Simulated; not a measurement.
**Zr(0001) + 3 layers Hf(0001) / 5.0 Å vacuum / Zr(0001): current against voltage**

Aim: the current through Zr(0001) + 3 layers Hf(0001) / 5.0 Å vacuum / Zr(0001) against voltage, with the density solved under bias.

Calculated with an electronic-structure code; plane-wave DFT, PBE, PAW files; density and current solved under bias between two reservoirs (Landauer), atoms on ideal sites; PAW set soft_1.

## Step 1: Set-up

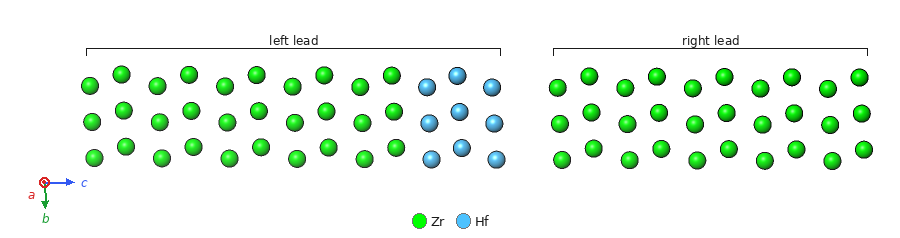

Start, viewed from the side, with the c axis across the page; zirconium green, hafnium blue. 1×3×1 cells are drawn.

The cell holds 23 atoms: 20 Zr and 3 Hf. Cell: a = 3.232 Å, b = 3.232 Å, c = 72.795 Å, α = 90.0°, β = 90.0°, γ = 120.0°. It derives from Zr and Hf. Regions: left lead, 13 atoms (10 Zr and 3 Hf); right lead, 10 atoms (10 Zr). Vacuum lies along c.

## Step 2: Under bias

The density is solved on a 7×7 mesh with one point along the slab's normal, since vacuum closes the cell; the transmission takes a finer 16×16 mesh, because tunnelling weighs small parts of the zone. The current is taken at 300 K, and the energy step of 0.036 eV resolves that Fermi function; the density is filled with the wider smearing of 0.1 eV, which the coarser mesh needs. The outer part of each lead acts as a reservoir. Both signs of the bias are run because the two electrodes differ.

Input file input.yaml:

```yaml
crystal:
  lattice:
    - [3.232, 0.0, 0.0]
    - [-1.616, 2.798994105, 0.0]
    - [0.0, 0.0, 72.7946505813]
  atoms:
    - { symbol: Zr, position: [0.3333333333, 0.6666666667, 0.0961609122] }
    - { symbol: Zr, position: [0.6666666667, 0.3333333333, 0.1315137846] }
    - { symbol: Zr, position: [0.3333333333, 0.6666666667, 0.1668666571] }
    - { symbol: Zr, position: [0.6666666667, 0.3333333333, 0.2022195296] }
    - { symbol: Zr, position: [0.3333333333, 0.6666666667, 0.2375724021] }
    - { symbol: Zr, position: [0.6666666667, 0.3333333333, 0.2729252746] }
    - { symbol: Zr, position: [0.3333333333, 0.6666666667, 0.3082781471] }
    - { symbol: Zr, position: [0.6666666667, 0.3333333333, 0.3436310196] }
    - { symbol: Zr, position: [0.3333333333, 0.6666666667, 0.3789838921] }
    - { symbol: Zr, position: [0.6666666667, 0.3333333333, 0.4143367646] }
    - { symbol: Hf, position: [0.3333333333, 0.6666666667, 0.4490059346] }
    - { symbol: Hf, position: [0.6666666667, 0.3333333333, 0.4829914021] }
    - { symbol: Hf, position: [0.3333333333, 0.6666666667, 0.5169768696] }
    - { symbol: Zr, position: [0.3333333333, 0.6666666667, 0.5856632354] }
    - { symbol: Zr, position: [0.6666666667, 0.3333333333, 0.6210161079] }
    - { symbol: Zr, position: [0.3333333333, 0.6666666667, 0.6563689804] }
    - { symbol: Zr, position: [0.6666666667, 0.3333333333, 0.6917218529] }
    - { symbol: Zr, position: [0.3333333333, 0.6666666667, 0.7270747254] }
    - { symbol: Zr, position: [0.6666666667, 0.3333333333, 0.7624275979] }
    - { symbol: Zr, position: [0.3333333333, 0.6666666667, 0.7977804704] }
    - { symbol: Zr, position: [0.6666666667, 0.3333333333, 0.8331333429] }
    - { symbol: Zr, position: [0.3333333333, 0.6666666667, 0.8684862154] }
    - { symbol: Zr, position: [0.6666666667, 0.3333333333, 0.9038390878] }
kpoints:
  mp_grid: { grid: [7, 7, 1] }
hamiltonian:
  xc: pbe
  pseudopotentials: { kind: paw, paw: { folder: soft_1 } }
scf:
  occupations: { method: fermi_dirac, width: 0.1 }
  max_iter: 80
output:
  current_voltage:
    leads: [[4, 6], [17, 19]]
    bias: [0.5, -0.5, 1.0, -1.0]
    kmesh: [16, 16]
    de: 0.036
    electrode_ends: [12, 13]
  write_potential: true
  write_density: true
  volumetric_format: npy
  elf: true
```

Run with:

```
> dft run input.yaml --threads 4 --pin off --max-ram 15360MiB --backend cpu --events-out ev --progress --plain --runs-dir out
```

Numbers of over 12 decimals in the logs are rounded to 6 here.

Log:

```text
Engine: dft, x86_64-unknown-linux-gnu
Pseudopotentials: kind: paw
Pseudopotential: Zr, paw, valence charge 12, recommended cutoff 420 eV (normal), soft_1/Zr.paw
Pseudopotential: Hf, paw, valence charge 26, recommended cutoff 420 eV (normal), soft_1/Hf.paw
Functional definition: PBE
  parameter kappa = 0.804
  parameter beta = 0.066725
  exchange = pbe_x(kappa = kappa, mu = beta*pi^2/3)
  correlation = pbe_c(beta = beta)
Crystal: 23 atoms, lattice volume = 658.526 Å³
Basis set: ecut = 420 eV, 13119 PW (Γ)
Bands: 191, of which v1, the nominal top of the filled ones, is band 159 counted from 1 (158 counted from 0)
Symmetry: 6 space group operations
Space group: P3m1 (ITA 156), of the structure as read, at distance tolerance 8.7e-5 Å
k-points: 8 of 49 (time reversal used)
Non-local potential: Zr, projectors of the file, l = 0: 3, l = 1: 2, l = 2: 2, l = 3: 1
Non-local potential: Hf, projectors of the file, l = 0: 3, l = 1: 2, l = 2: 2, l = 3: 3
PAW form: soft (Blöchl's): semilocal exchange-correlation on the pseudo side does not see the compensation charge
PAW one-centre angular grid: Zr, 590 points (default); XC on 64 Gauss nodes
PAW one-centre angular grid: Hf, 590 points (default); XC on 64 Gauss nodes
Initial density: superposition of atomic densities (neutral atoms: chi_scale 0, normalization atom)
Initial wavefunctions: pseudopotential atomic-orbital guess
Functional: x = pbe(κ = 0.804, μ = 0.219515), c = pbe(β = 0.066725)
SCF iter   1: F=—  HF=-130849.116350 eV  |F-HF|=—  |Δ(HF+E_count)|=         —  Δρ=3.67e-2  dr2=6.26e2  ethr=3.10e-3  ⟨swp⟩=9.9  Hψ=5982  notcnv=0
preconditioner: auto → LDOS  [metal: Δε(μ)=0.014 eV  Ē_g=5.411 eV  σ=0.100 eV  W_gap=0.03  n_scr=180 (ndim 8)  ℏωp=16.8 eV  f_vac=0.151  D(μ)=34.64/eV (n_scr^D=364)  β→1.0]
SCF iter   2: F=—  HF=-130849.567551 eV  |F-HF|=—  |Δ(HF+E_count)|=   4.51e-1  Δρ=3.78e-2  dr2=7.08e2  ethr=3.10e-3  ⟨swp⟩=10.6  Hψ=7332  notcnv=0  defer=2
SCF iter   3: F=—  HF=-130840.627697 eV  |F-HF|=—  |Δ(HF+E_count)|=    8.94e0  Δρ=8.13e-3  dr2=4.71e0  ethr=3.10e-3  ⟨swp⟩=9.1  Hψ=6023  notcnv=0  defer=1
SCF iter   4: F=—  HF=-130840.575522 eV  |F-HF|=—  |Δ(HF+E_count)|=   5.22e-2  Δρ=3.01e-3  dr2=2.07e0  ethr=1.48e-3  ⟨swp⟩=4.9  Hψ=2447  notcnv=0  defer=1
SCF iter   5: F=—  HF=-130840.567837 eV  |F-HF|=—  |Δ(HF+E_count)|=   7.69e-3  Δρ=1.20e-3  dr2=4.75e-2  ethr=6.51e-4  ⟨swp⟩=2.1  Hψ=1702  notcnv=0
SCF iter   6: F=—  HF=-130840.566891 eV  |F-HF|=—  |Δ(HF+E_count)|=   9.47e-4  Δρ=7.39e-4  dr2=3.82e-2  ethr=1.49e-5  ⟨swp⟩=8.4  Hψ=4703  notcnv=1
SCF iter   7: F=—  HF=-130840.565158 eV  |F-HF|=—  |Δ(HF+E_count)|=   1.73e-3  Δρ=2.41e-4  dr2=8.84e-3  ethr=1.20e-5  ⟨swp⟩=3.2  Hψ=3180  notcnv=1
SCF iter   8: F=—  HF=-130840.565192 eV  |F-HF|=—  |Δ(HF+E_count)|=   3.50e-5  Δρ=9.02e-5  dr2=9.60e-4  ethr=2.78e-6  ⟨swp⟩=2.2  Hψ=2078  notcnv=0
SCF iter   9: F=—  HF=-130840.565222 eV  |F-HF|=—  |Δ(HF+E_count)|=   2.97e-5  Δρ=4.34e-5  dr2=8.59e-5  ethr=3.02e-7  ⟨swp⟩=3.5  Hψ=2192  notcnv=0
SCF iter  10: F=—  HF=-130840.564218 eV  |F-HF|=—  |Δ(HF+E_count)|=   1.00e-3  Δρ=1.86e-5  dr2=5.66e-5  ethr=2.70e-8  ⟨swp⟩=4.0  Hψ=3528  notcnv=0
SCF iter  11: F=—  HF=-130840.564217 eV  |F-HF|=—  |Δ(HF+E_count)|=   1.02e-6  Δρ=7.00e-6  dr2=2.07e-6  ethr=1.78e-8  ⟨swp⟩=2.6  Hψ=2243  notcnv=0
SCF iter  12: F=—  HF=-130840.564218 eV  |F-HF|=—  |Δ(HF+E_count)|=   3.59e-7  Δρ=3.56e-6  dr2=4.69e-7  ethr=6.50e-10  ⟨swp⟩=4.0  Hψ=3698  notcnv=0
SCF iter  13: F=-130840.564218 eV  HF=-130840.564218 eV  |F-HF|=4.33e-8  |Δ(HF+E_count)|=   2.79e-7  Δρ=1.84e-6  dr2=6.38e-8  ethr=3.14e-11  ⟨swp⟩=25.5  Hψ=9481  notcnv=0
SCF 1 converged in 13 iterations: F = -130840.564218 eV  dr2 = 6.38e-8
  greatest PAW one-centre occupation: 0.999 electrons in one spin orbital (limit 2), on the Hf atom at site 12 (counted from 0), in its partial waves of l = 0
bias +0 V, iteration  1: dr2 2.56e-1 eV, mean Fermi level 10.9927 eV
bias +0 V, iteration  2: dr2 3.64e-3 eV, mean Fermi level 10.9936 eV
bias +0 V, iteration  3: dr2 3.32e-4 eV, mean Fermi level 10.9949 eV
bias +0 V, iteration  4: dr2 1.16e-4 eV, mean Fermi level 10.9953 eV
bias +0 V, iteration  5: dr2 4.68e-6 eV, mean Fermi level 10.9954 eV
bias +0 V, iteration  6: dr2 3.18e-6 eV, mean Fermi level 10.9955 eV
bias +0 V, iteration  7: dr2 4.59e-7 eV, mean Fermi level 10.9956 eV
bias +0 V, iteration  8: dr2 2.08e-8 eV, mean Fermi level 10.9956 eV
bias +0.5 V, iteration  1: dr2 6.85e2 eV, mean Fermi level 10.9339 eV
bias +0.5 V, iteration  2: dr2 1.17e2 eV, mean Fermi level 10.9718 eV
bias +0.5 V, iteration  3: dr2 3.09e0 eV, mean Fermi level 10.9781 eV
bias +0.5 V, iteration  4: dr2 1.55e-2 eV, mean Fermi level 10.9782 eV
bias +0.5 V, iteration  5: dr2 2.72e-3 eV, mean Fermi level 10.9784 eV
bias +0.5 V, iteration  6: dr2 1.57e-3 eV, mean Fermi level 10.9783 eV
bias +0.5 V, iteration  7: dr2 1.93e-4 eV, mean Fermi level 10.9783 eV
bias +0.5 V, iteration  8: dr2 7.45e-5 eV, mean Fermi level 10.9784 eV
bias +0.5 V, iteration  9: dr2 1.27e-5 eV, mean Fermi level 10.9784 eV
bias +0.5 V, iteration 10: dr2 7.89e-7 eV, mean Fermi level 10.9784 eV
bias +0.5 V, iteration 11: dr2 7.88e-8 eV, mean Fermi level 10.9784 eV
bias -0.5 V, iteration  1: dr2 4.19e-1 eV, mean Fermi level 11.0125 eV
bias -0.5 V, iteration  2: dr2 5.26e-2 eV, mean Fermi level 11.0134 eV
bias -0.5 V, iteration  3: dr2 1.12e-2 eV, mean Fermi level 11.0154 eV
bias -0.5 V, iteration  4: dr2 7.49e-4 eV, mean Fermi level 11.0156 eV
bias -0.5 V, iteration  5: dr2 1.85e-4 eV, mean Fermi level 11.0155 eV
[...]
bias -1 V, iteration  4: dr2 1.09e-2 eV, mean Fermi level 11.0345 eV
bias -1 V, iteration  5: dr2 3.63e-3 eV, mean Fermi level 11.0350 eV
bias -1 V, iteration  6: dr2 8.16e-4 eV, mean Fermi level 11.0350 eV
bias -1 V, iteration  7: dr2 1.69e-5 eV, mean Fermi level 11.0350 eV
bias -1 V, iteration  8: dr2 1.01e-5 eV, mean Fermi level 11.0349 eV
bias -1 V, iteration  9: dr2 4.70e-7 eV, mean Fermi level 11.0349 eV
bias -1 V, iteration 10: dr2 3.20e-7 eV, mean Fermi level 11.0349 eV
bias -1 V, iteration 11: dr2 3.17e-8 eV, mean Fermi level 11.0349 eV
transmission: 144 of 1440 steps passed
transmission: 288 of 1440 steps passed
[...]
transmission: 1500 of 1500 steps passed
WARN: The output density's exchange-correlation potential varies sharply where the density is thin. Do not read a vacuum level from v_tot or v_xc, or from such a field of the output density. On a cell that repeats whose density bears no net charge and no dipole along the vacuum's axis use v_es (v_loc + v_h of the components); under efield.dipole_correction with no amplitude use v_es + v_field, which holds any externa [...]
SCF converged after 13 iterations
Free energy (F): -130840.564218 eV
Harris-Foulkes:  -130840.564218 eV  (|F-HF|=4.33e-8)
Internal energy: -130839.568952 eV  (E = F + TS)
E sigma→0 (E₀):  -130840.066585 eV
Entropy (-TS):   -0.995266 eV (-43.272 meV/atom)
Fermi energy:    10.998533 eV
--- Per-component energies (eV) ---
  E_band       = -3248.434750
  E_kinetic    = 7529.344670
  E_local      = -602916.016707  (includes V_loc(G=0)·N_el)
  E_nonlocal   = 1676.035111
  E_hartree    = 298462.958433
  E_xc         = -3883.746971
  E_vxc        = -4407.211624  (∫ρ·V_xc dr)
  E_paw        = -82365.818451  (= ΣΔE_a)
  E_vpaw       = -2056.512159  (= ΣTr[D̂ρ^β])
  E_aug_tail   = -0.000261  (compensation charges beyond the density's cutoff)
  E_ewald      = 250657.675225
  E_smearing   = -0.995266  (= −TS)
  E_closure    = 0.000000  (closes the sum)
  Σ components = -130840.564218   (vs F -130840.564218, Δ=0.00e0)
--- Band table (eV; the first three rows and the last of 8) ---
  k-point 0: bands = [... 155 lower, 11.6953, 11.6953, 11.7039, 11.7039, 11.7479, 11.7479, 11.7623, 11.7696, ... 28 higher]
  k-point 1: bands = [... 155 lower, 11.1349, 11.1546, 11.2562, 11.2738, 11.2776, 11.3384, 11.3796, 11.4757, ... 28 higher]
  k-point 2: bands = [... 155 lower, 10.5339, 10.5386, 10.7389, 10.9432, 10.9434, 11.0801, 11.2652, 11.2751, ... 28 higher]
  k-point 7: bands = [... 155 lower, 10.3338, 10.3406, 10.7349, 10.7583, 10.8165, 10.8204, 10.8549, 10.8918, ... 28 higher]
--- Current–voltage curve ---
  leads      : [4, 6] from 7.00 to 30.16 and [17, 19] from 42.63 to 65.79 Å, reservoirs outside 21.74 and 51.06
  electrodes : end at 37.63 and 42.63 Å
  density    : 317 bands, filled at a thermal energy of 1.000e-1 eV; current at 300 K
  bias (V)   current (A)   every other point   every other energy   edges, levels   drop (V)   electrons moved   misfit (meV)   iterations
        +0      0.0000e0            0.0000e0             0.0000e0        0.0000e0     +0.000            0.00e0           44.8   8
      +0.5     2.8178e-6           1.5216e-6            2.8166e-6       3.7910e-8     +0.421          -7.08e-4           83.5   11
      -0.5    -2.2610e-6          -1.6179e-6           -2.2630e-6       5.3226e-8     -0.431          -2.90e-3           62.5   10
        +1     8.0945e-6           7.8808e-6            8.0717e-6       5.1634e-7     +0.882           5.47e-3          115.8   11
        -1    -4.9171e-6          -4.3934e-6           -4.9337e-6       5.4896e-7     -0.895          -7.42e-3           77.4   11
  At 0 V the conductance is 9.2895e-6 S, 1.0269e14 S/m².
```

Run time: 20 min. Hardware: 4 threads of Intel Xeon Platinum 8259CL at 2.50GHz (Skylake/Cascade Lake), shared host; peak memory 4.9 GiB.

The column dr2 measures how far the density is from self-consistency, as an energy; F and HF (Harris–Foulkes) agree once it is small.

This step gave:

```yaml
free_energy: -130840.5642 eV
energy_at_zero_smearing: -130840.0666 eV
fermi_energy: 11.00 eV
conductance_at_0_v: 1.03e14 S/m²
conductance_at_0_v_per_cell: 0.1199 G₀
current_at_0p5_v: 2.82e-6 A
voltage_drop_at_0p5_v: 0.4205 V
current_at_minus_0p5_v: -2.26e-6 A
voltage_drop_at_minus_0p5_v: -0.4310 V
current_at_1_v: 8.09e-6 A
voltage_drop_at_1_v: 0.8819 V
current_at_minus_1_v: -4.92e-6 A
voltage_drop_at_minus_1_v: -0.8951 V
cell_area: 9.046 Å²
i_v_at_the_lowest_positive_bias_per_cell: 0.07274 G₀
```

Cell area 9.046 Å². Current through one cell, I against bias:

```csv
bias (V),"current through one cell, I (μA)"
-1.000,-4.92
-0.500,-2.26
0.000,0
0.500,2.82
1.000,8.09
```

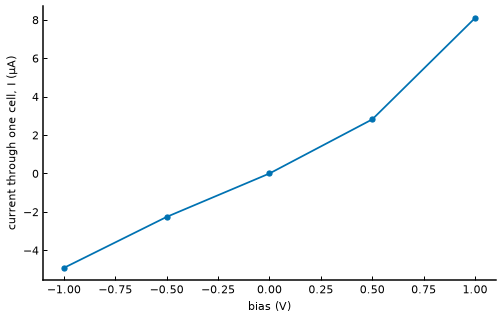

Current through one cell, I against bias.

Curves for up to five of the biases; the window between the two Fermi levels is ±V/2. The transmission per spin, zone mean by energy, zero at the mean Fermi level; read off at these points:

```csv
energy (eV),0 V,0.5 V,-0.5 V,1 V,-1 V
-0.70,-,-,-,9.8e-4,0.00195
-0.60,-,-,-,0.0227,0.0100
-0.50,-,0.0352,0.0285,0.0400,0.0249
-0.40,-,0.0455,0.0611,0.0543,0.0330
-0.30,-,0.0561,0.0402,0.0914,0.0591
-0.22,0.0400,0.0634,0.0370,0.176,0.0652
-0.20,0.0496,0.0569,0.0338,0.178,0.0748
-0.10,0.0953,0.0173,0.0143,0.211,0.0878
-0.07,0.101,0.0189,0.0241,0.218,0.118
0.00,0.121,0.0387,0.0290,0.156,0.0908
0.10,0.140,0.0987,0.0773,0.122,0.0721
0.20,0.167,0.166,0.120,0.0599,0.0588
0.22,0.195,0.168,0.130,0.0578,0.0571
0.30,-,0.0976,0.113,0.0706,0.0594
0.40,-,0.0787,0.107,0.0694,0.0633
0.50,-,0.217,0.219,0.0233,0.0132
0.60,-,-,-,0.0247,0.0240
0.68,-,-,-,0.0988,0.0330
0.70,-,-,-,0.0796,0.0265
```

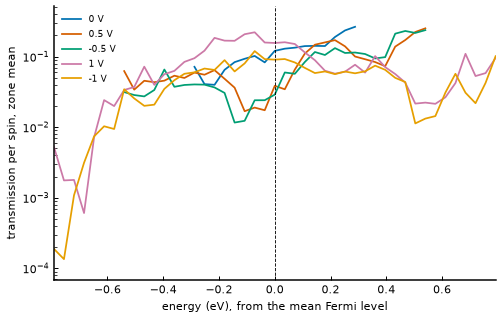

Transmission per spin, zone mean against energy.

Table of open channels of the leads at 0 V, zone mean by energy, zero at the Fermi level:

```csv
energy (eV),channels left,channels right
-0.288,0.527,0.527
-0.252,0.363,0.363
-0.216,0.363,0.363
-0.180,0.469,0.469
-0.144,0.516,0.516
-0.108,0.609,0.609
-0.072,0.656,0.656
-0.036,0.656,0.609
0.000,0.703,0.703
0.036,0.703,0.703
0.072,0.711,0.707
0.108,0.805,0.805
0.144,0.898,0.898
0.180,1.04,1.04
0.216,1.27,1.23
0.252,1.32,1.27
0.288,1.25,1.25
```

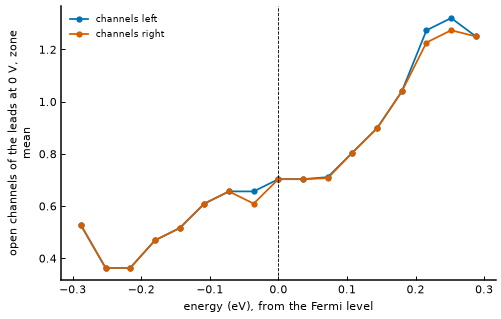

Open channels of the leads at 0 V, zone mean against energy.

The Hartree potential energy less that at 0 V, planar mean by z:

```csv
z (Å),0.5 V (eV),-0.5 V (eV),1 V (eV),-1 V (eV)
0,-0.0207,0.0169,-0.0377,0.0416
10,0.232,-0.229,0.460,-0.460
20,0.221,-0.205,0.433,-0.418
30,0.165,-0.179,0.345,-0.382
40,-0.0931,-0.0392,-0.200,-0.0986
50,-0.210,0.228,-0.465,0.477
60,-0.265,0.268,-0.535,0.537
70,-0.173,0.170,-0.342,0.345
```

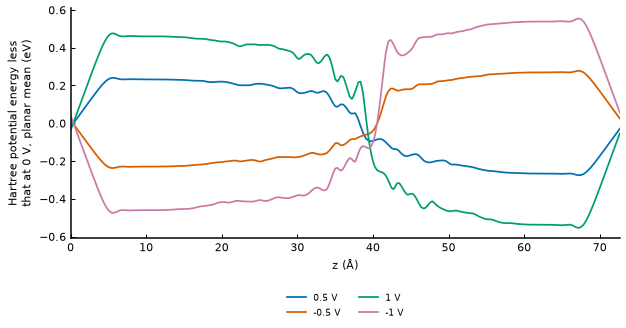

Hartree potential energy less that at 0 V, planar mean against z.

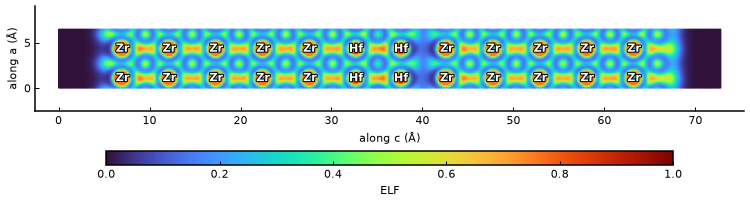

ELF in the ca plane at fractional y = 0.667, with atoms of Zr and Hf within 0.2 Å of it. It is the smooth field of the valence electrons, not physical close to the nuclei.

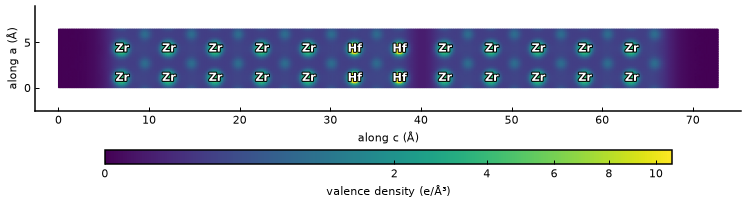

Valence density in the ca plane at fractional y = 0.667, with atoms of Zr and Hf within 0.2 Å of it. It is the smooth field of the valence electrons, not physical close to the nuclei. The colour scale is stretched toward low values.

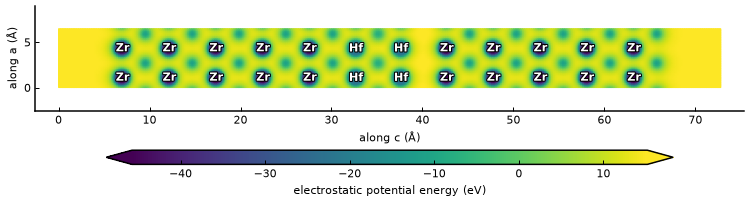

Electrostatic potential energy in the ca plane at fractional y = 0.667, with atoms of Zr and Hf within 0.2 Å of it. With pseudopotentials it is smooth inside the atoms' cores, unlike the true potential.

The biased cycles converged, and the potential of a lead differs from one period to the next by at most 116 meV, more than the few hundredths of an eV wanted.

By hand: at 1 V the transmission averages 0.108 per spin between −V/2 and V/2, so I ≈ G0 T V = 7.748×10⁻⁵ S × 0.108 × 1 V = 8.3e-6 A, against 8.1e-6 A from the program's sum.

## Step 3: Slope of the curve

This step: plane-wave DFT, PBE, PAW files; density and current solved under bias between two reservoirs (Landauer), differences of the sweep; PAW set soft_1.

dI/dV by differences against bias:

```csv
bias (V),dI/dV by differences (G0 a cell)
-0.750,0.0686
-0.250,0.0584
0.250,0.0727
0.750,0.136
```

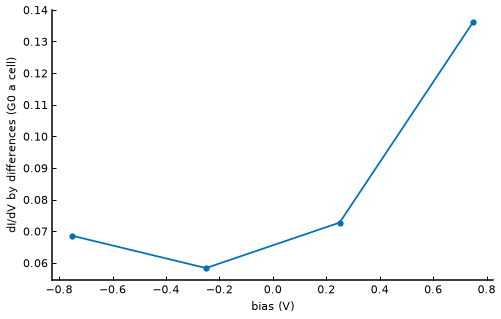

dI/dV by differences against bias.

Rectification, by row:

```csv
|V| (V),I(+V) / |I(-V)|
0.5,1.246
1,1.646
```

## Step 4: Results

```yaml
conductance_at_0_v: 1.0e14 S/m²
current_density_at_minus_1_v: -5.44e13 A/m²
current_density_at_minus_0p5_v: -2.50e13 A/m²
current_density_at_0p5_v: 3.11e13 A/m²
current_density_at_1_v: 8.95e13 A/m²
voltage_drop_at_1_v: 0.882 V
```

**Reading.** The junction passes 8.9e13 A/m² at 1 V and has a conductance of 1.0e14 S/m² at 0 V. With 0.12 G0 per surface cell the junction lies between tunnelling and contact. 88.2 % of the bias falls between the cuts in the two leads at 1 V, the rest at the reservoirs. From 0.5 to 1 V in size, I/V changes by a factor of 1.4 on the positive branch (superlinear) and 1.1 on the negative one (near linear). The conductance at 0 V is 1.6 times I/V at 0.5 V: the 0 V transmission averaged over ±0.25 eV is 0.11; the step from there to 0.073 is the change of the transmission under bias. The leads' potential fails to repeat by up to 116 meV, more than the few hundredths of an eV wanted. On every other k-point the current differs by up to 46 % (at 0.5 V), so the mesh isn't converged. Spin-orbit coupling is left out, which matters for Hf. Hf(0001) is stretched by 1.1 % in plane to fit Zr(0001), at its own atomic volume.

[Logs are printed without paths, hosts, clocks, repeated set-up lines and the standing remarks that a program may print on its own settings, such as how far it seeks lower states.]

[Hosts, paths, dates, database ids (printed as entryN), source tags and the programs' standing remarks are cut or masked in the printed files.]
